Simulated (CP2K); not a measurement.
# Methyl acetate: bond lengths and angles

Methyl acetate (C₃H₆O₂), its geometry optimised with PBE in CP2K. Hydrogen atoms carry no label.

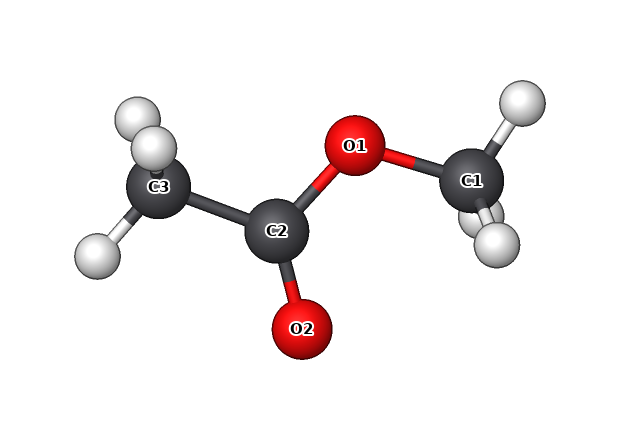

All atoms other than hydrogen lie in one plane, to within 0.01 Å. Among the bonds without hydrogen the shortest is a C–O bond with 1.219 Å, the longest a C–C bond with 1.508 Å.

| bond | length (Å) |
| --- | --- |
| C1–O1 | 1.450 |
| O1–C2 | 1.367 |
| C2–C3 | 1.508 |
| C2–O2 | 1.219 |

```
   angle  degrees
C1–O1–C2    114.7
O1–C2–C3    110.8
O1–C2–O2    123.1
C3–C2–O2    126.1
```

Cost of the run (CP2K, relaxation, PBE, C3H6O2, 11 atoms, basis TZV2P-MOLOPT): 3.8 min of wall time on 4 threads of Arm Neoverse N1, shared host.
